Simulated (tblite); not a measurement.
## C4H12O2Si2: geometry relaxation (part 1 of 2)

C4H12O2Si2, computed with GFN2-xTB geometry optimisation, gas phase (tblite 0.8.0).

It belongs to a series of runs on one base structure; here: Ge replaced by Si.

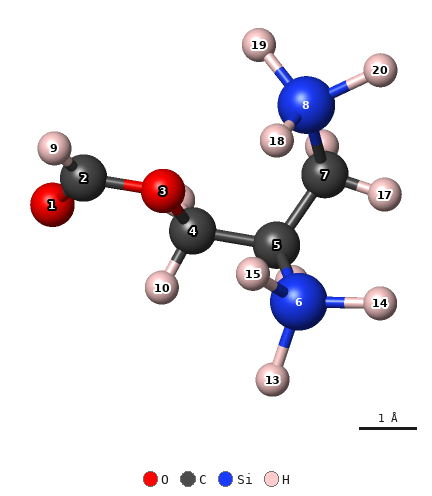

*The input geometry (ball-and-stick view, seen at a tilt; atoms are numbered from 1 in the order of the input).*

Bond lengths as drawn: C–C 1.50 to 1.51 Å, C–H 1.07 to 1.14 Å, C–O 1.26 to 1.42 Å, C–Si 1.87 Å and H–Si 1.46 to 1.50 Å.

**Key numbers**

```tsv
quantity	value
outcome	converged
total energy	−714.8490 eV
hardware	1 CPU thread, shared host
wall time	1.2 s
peak memory	0.18 GiB
```

**Input file**
```
{"job": {"kind": "relax", "xc": "GFN2-xTB", "basis": "xTB"}, "charge": 0, "multiplicity": 1}
O     -2.460500     2.476700    -0.141200
C     -1.493100     2.409100     0.662500
O     -0.702900     1.234200     0.531600
C     -1.139900     0.361600    -0.485300
C     -0.315000    -0.885100    -0.620500
Si    -0.348100    -1.844200     0.982000
C      1.093500    -0.653500    -1.124500
Si     2.095900     0.439500     0.009100
H     -1.263000     3.148700     1.398800
H     -2.199400     0.072200    -0.186500
H     -1.179800     0.910600    -1.445500
H     -0.818200    -1.534600    -1.376900
H     -1.684500    -2.452900     1.093000
H      0.660100    -2.904600     1.017100
H     -0.235800    -0.907400     2.142600
H      1.151900    -0.279500    -2.149900
H      1.579000    -1.660000    -1.121500
H      1.630900     0.397400     1.389200
H      2.137100     1.769900    -0.582300
H      3.486600    -0.087500     0.005300
```

The first line tells a small driver script what to run in tblite; the rest is the geometry in Å.

Command:
```bash
OMP_NUM_THREADS=1 python <driver script> task.json out
```

**Log**
```
step      E/eV     max force
  0    -714.02410    6.010
  1    -714.31145    5.821
  2    -714.50369    1.424
  3    -714.54868    0.874
  4    -714.60679    0.753
  5    -714.63791    0.679
  6    -714.66861    0.391
  7    -714.67936    0.294
  8    -714.69363    0.380
  9    -714.70442    0.389
 10    -714.71774    0.324
 11    -714.73034    0.282
 12    -714.74202    0.262
 13    -714.75165    0.235
 14    -714.75968    0.191
 15    -714.76534    0.151
 16    -714.76902    0.140
 17    -714.77201    0.144
 18    -714.77531    0.135
 19    -714.77862    0.129
 20    -714.78108    0.115
 21    -714.78257    0.080
 22    -714.78370    0.079
 23    -714.78494    0.096
 24    -714.78627    0.086
 25    -714.78764    0.095
 26    -714.78915    0.106
 27    -714.79096    0.098
 28    -714.79294    0.108
 29    -714.79476    0.097
 30    -714.79636    0.096
 31    -714.79809    0.101
 32    -714.80035    0.127
 33    -714.80319    0.147
 34    -714.80621    0.156
 35    -714.80898    0.132
 36    -714.81126    0.098
 37    -714.81310    0.097
 38    -714.81479    0.100
 39    -714.81648    0.109
 40    -714.81815    0.091
 41    -714.81970    0.088
 42    -714.82104    0.075
 43    -714.82217    0.075
 44    -714.82317    0.084
 45    -714.82402    0.060
 46    -714.82463    0.054
 47    -714.82511    0.052
 48    -714.82565    0.063
 49    -714.82631    0.071
 50    -714.82689    0.049
 51    -714.82727    0.039
 52    -714.82750    0.035
 53    -714.82773    0.040
 54    -714.82802    0.041
 55    -714.82839    0.043
 56    -714.82880    0.048
 57    -714.82924    0.050
 58    -714.82972    0.051
 59    -714.83018    0.041
 60    -714.83061    0.046
 61    -714.83103    0.052
 62    -714.83144    0.048
 63    -714.83180    0.034
 64    -714.83209    0.034
 65    -714.83233    0.033
 66    -714.83254    0.032
 67    -714.83271    0.029
 68    -714.83290    0.030
 69    -714.83313    0.043
 70    -714.83345    0.048
 71    -714.83377    0.038
 72    -714.83398    0.027
 73    -714.83411    0.030
 74    -714.83424    0.030
 75    -714.83443    0.036
 76    -714.83469    0.047
 77    -714.83492    0.038
 78    -714.83508    0.027
 79    -714.83520    0.027
 80    -714.83536    0.034
 81    -714.83566    0.050
 82    -714.83617    0.069
 83    -714.83675    0.071
 84    -714.83717    0.060
 85    -714.83744    0.086
 86    -714.83770    0.038
 87    -714.83795    0.042
 88    -714.83858    0.075
 89    -714.83914    0.091
 90    -714.83980    0.070
 91    -714.84025    0.033
 92    -714.84045    0.069
 93    -714.84053    0.077
 94    -714.84072    0.035
 95    -714.84097    0.083
 96    -714.84118    0.069
 97    -714.84138    0.027
 98    -714.84156    0.030
 99    -714.84183    0.031
100    -714.84211    0.029
101    -714.84233    0.073
102    -714.84224    0.133
103    -714.84271    0.075
104    -714.84290    0.071
105    -714.84352    0.044
106    -714.84380    0.032
107    -714.84433    0.048
108    -714.84462    0.043
109    -714.84497    0.032
110    -714.84513    0.034
111    -714.84533    0.036
112    -714.84555    0.029
113    -714.84582    0.034
114    -714.84603    0.034
115    -714.84620    0.036
116    -714.84635    0.035
117    -714.84658    0.031
118    -714.84678    0.033
119    -714.84692    0.028
120    -714.84702    0.022
121    -714.84713    0.028
122    -714.84729    0.031
123    -714.84749    0.038
124    -714.84766    0.028
125    -714.84775    0.062
126    -714.84787    0.028
127    -714.84797    0.022
128    -714.84807    0.026
129    -714.84821    0.032
130    -714.84835    0.028
131    -714.84847    0.027
132    -714.84857    0.038
133    -714.84867    0.039
134    -714.84875    0.031
135    -714.84883    0.020
136    -714.84889    0.015
137    -714.84893    0.013
138    -714.84896    0.012
139    -714.84899    0.011
140    -714.84901    0.011
141    -714.84903    0.010
142    -714.84904    0.009
```

**Trajectory as extended XYZ (Å, eV, eV/Å), 11 of the 143 frames kept, from step=0 to step=142**
```
20
Properties=species:S:1:pos:R:3:forces:R:3 step=0 energy=-714.02410
O    -2.4605    2.4767   -0.1412    2.8850   0.6350   2.9800
C    -1.4931    2.4091    0.6625   -2.4360  -3.2420  -4.4360
O    -0.7029    1.2342    0.5316   -0.5140   2.6960   1.0220
C    -1.1399    0.3616   -0.4853   -1.5380   0.0430  -0.1570
C    -0.3150   -0.8851   -0.6205   -0.0700  -0.4840  -0.8430
Si   -0.3481   -1.8442    0.9820   -0.3630  -0.1700   1.4280
C     1.0935   -0.6535   -1.1245    0.4800  -0.9960  -0.0040
Si    2.0959    0.4395    0.0091    0.9350   0.3490   0.3600
H    -1.2630    3.1487    1.3988    0.5040  -0.0930   0.3720
H    -2.1994    0.0722   -0.1865    0.8040   0.2300  -0.6280
H    -1.1798    0.9106   -1.4455   -0.1030  -0.0600   0.2690
H    -0.8182   -1.5346   -1.3769   -0.0120   0.4820   0.2670
H    -1.6845   -2.4529    1.0930    0.0620  -0.0270  -0.0390
H     0.6601   -2.9046    1.0171    0.0140   0.0950  -0.0340
H    -0.2358   -0.9074    2.1426    0.0320  -0.4590  -0.3800
H     1.1519   -0.2795   -2.1499   -0.2910  -0.0720   0.0260
H     1.5790   -1.6600   -1.1215   -0.2130   0.6100  -0.2640
H     1.6309    0.3974    1.3892    0.0960   0.1070  -0.0070
H     2.1371    1.7699   -0.5823   -0.0480   0.2300   0.0830
H     3.4866   -0.0875    0.0053   -0.2250   0.1240  -0.0150
20
Properties=species:S:1:pos:R:3:forces:R:3 step=14 energy=-714.75968
O    -2.4724    2.6237   -0.0368   -0.0270  -0.0270  -0.0260
C    -1.4959    2.3388    0.5916    0.0190   0.0020  -0.0380
O    -0.7565    1.2561    0.4481   -0.0650  -0.0360  -0.1030
C    -1.1964    0.3480   -0.5686    0.0230  -0.1840  -0.0460
C    -0.3426   -0.9106   -0.5878    0.0720  -0.0720  -0.0670
Si   -0.4309   -1.8705    1.0684    0.0390   0.0620  -0.0840
C     1.0920   -0.6580   -1.0723   -0.0460   0.0180   0.0040
Si    2.1833    0.4813    0.0046   -0.1360   0.0170   0.0320
H    -1.0814    2.9674    1.3929    0.1090   0.0090   0.1000
H    -2.2380    0.0660   -0.3592    0.0390   0.1520  -0.0470
H    -1.1692    0.8641   -1.5415    0.0080  -0.0110   0.1510
H    -0.8268   -1.5408   -1.3498    0.0520  -0.0440   0.0590
H    -1.7394   -2.5249    1.1346   -0.0390   0.0060   0.0080
H     0.6289   -2.8758    1.0450    0.0170  -0.0790  -0.0170
H    -0.2355   -1.0029    2.2192   -0.0500   0.0720   0.0740
H     1.0372   -0.2468   -2.0867    0.0660  -0.0020   0.0400
H     1.5888   -1.6301   -1.1665   -0.0780   0.0990   0.0090
H     1.7430    0.4932    1.3915    0.0000  -0.0440   0.1200
H     2.1442    1.8504   -0.5043    0.0070   0.0560  -0.0810
H     3.5626   -0.0180   -0.0256   -0.0090   0.0060  -0.0900
20
Properties=species:S:1:pos:R:3:forces:R:3 step=28 energy=-714.79294
O    -2.4247    2.6234    0.0027   -0.0220   0.0490   0.0030
C    -1.4381    2.3044    0.5973    0.0090  -0.0370  -0.0230
O    -0.7385    1.2031    0.4126    0.0860   0.0160   0.0400
C    -1.1973    0.3137   -0.6109   -0.0300   0.0760   0.0710
C    -0.3490   -0.9420   -0.5916   -0.0630   0.0100  -0.0140
Si   -0.4496   -1.8607    1.0814   -0.0170  -0.0510  -0.0010
C     1.0765   -0.6362   -1.0445   -0.0100  -0.0340  -0.0390
Si    2.1330    0.5290    0.0264    0.0040   0.0330   0.0190
H    -0.9730    2.9000    1.4021    0.0050  -0.0240  -0.0080
H    -2.2532    0.0893   -0.4304   -0.0480  -0.0260   0.0260
H    -1.1304    0.8363   -1.5740    0.0310  -0.0070  -0.0110
H    -0.8071   -1.6031   -1.3392    0.0520  -0.0380  -0.0450
H    -1.7671   -2.5020    1.1495   -0.0180   0.0080  -0.0020
H     0.5919   -2.8908    1.0596   -0.0170   0.0090   0.0270
H    -0.2851   -0.9814    2.2317    0.0100   0.0340   0.0140
H     1.0284   -0.2089   -2.0493    0.0370  -0.0340  -0.0890
H     1.6107   -1.5820   -1.1390   -0.0020  -0.0620  -0.0320
H     1.7840    0.4847    1.4414   -0.0050   0.0070   0.0180
H     2.0747    1.8937   -0.5015   -0.0520   0.0210   0.0390
H     3.5089    0.0402   -0.1273    0.0490   0.0490   0.0060
20
Properties=species:S:1:pos:R:3:forces:R:3 step=43 energy=-714.82217
O    -2.3289    2.6313    0.0540    0.0120   0.0200   0.0280
C    -1.3408    2.2683    0.6203    0.0060   0.0100  -0.0240
O    -0.6768    1.1528    0.3984   -0.0150  -0.0140  -0.0160
C    -1.1756    0.2933   -0.6300   -0.0130  -0.0260  -0.0150
C    -0.3456   -0.9768   -0.6238    0.0220  -0.0250   0.0280
Si   -0.4908   -1.8509    1.0725   -0.0270  -0.0290   0.0440
C     1.0900   -0.6749   -1.0531    0.0300   0.0550   0.0360
Si    2.0595    0.5726    0.0174    0.0530   0.0470   0.0260
H    -0.8355    2.8272    1.4267   -0.0240   0.0170   0.0040
H    -2.2340    0.0878   -0.4383   -0.0220  -0.0140   0.0300
H    -1.1098    0.8211   -1.5896    0.0420   0.0200  -0.0100
H    -0.7897   -1.6412   -1.3763   -0.0130   0.0140  -0.0140
H    -1.8342   -2.4381    1.1429    0.0010  -0.0080  -0.0220
H     0.5143   -2.9144    1.1449   -0.0200   0.0340  -0.0280
H    -0.3333   -0.9173    2.1833    0.0180  -0.0200   0.0070
H     1.0710   -0.2841   -2.0761    0.0170  -0.0520  -0.0110
H     1.6438   -1.6160   -1.0966   -0.0230   0.0360   0.0200
H     1.8060    0.4326    1.4503   -0.0020  -0.0370  -0.0410
H     1.8229    1.9549   -0.4100   -0.0190  -0.0340  -0.0220
H     3.4824    0.2825   -0.2199   -0.0250   0.0060  -0.0180
20
Properties=species:S:1:pos:R:3:forces:R:3 step=57 energy=-714.82924
O    -2.3093    2.6603    0.0611    0.0110  -0.0320  -0.0230
C    -1.3290    2.2754    0.6264   -0.0010   0.0200   0.0090
O    -0.6813    1.1492    0.4074   -0.0220   0.0160   0.0110
C    -1.1724    0.2936   -0.6294    0.0090   0.0120  -0.0030
C    -0.3403   -0.9774   -0.6168   -0.0140   0.0230  -0.0130
Si   -0.5102   -1.8587    1.0740    0.0070   0.0270  -0.0190
C     1.1024   -0.6855   -1.0356   -0.0300   0.0160   0.0110
Si    2.0539    0.5994    0.0022    0.0000  -0.0300  -0.0070
H    -0.8213    2.8284    1.4365    0.0030  -0.0240   0.0000
H    -2.2340    0.0892   -0.4457    0.0330  -0.0140  -0.0010
H    -1.0936    0.8277   -1.5855    0.0220  -0.0110   0.0060
H    -0.7768   -1.6385   -1.3770   -0.0260   0.0050   0.0090
H    -1.8584   -2.4335    1.1189   -0.0140  -0.0150   0.0040
H     0.4923   -2.9214    1.1253    0.0070  -0.0360   0.0020
H    -0.3398   -0.9449    2.1987    0.0000  -0.0050   0.0070
H     1.0988   -0.3461   -2.0774    0.0230  -0.0330   0.0200
H     1.6582   -1.6267   -1.0233   -0.0260   0.0420  -0.0100
H     1.8268    0.3908    1.4292    0.0090   0.0330   0.0120
H     1.7517    1.9693   -0.4172    0.0040  -0.0070   0.0030
H     3.4772    0.3598   -0.2747    0.0050   0.0150  -0.0170
```

Hardware used: one thread of Arm Neoverse V1. The machine was shared with other jobs.
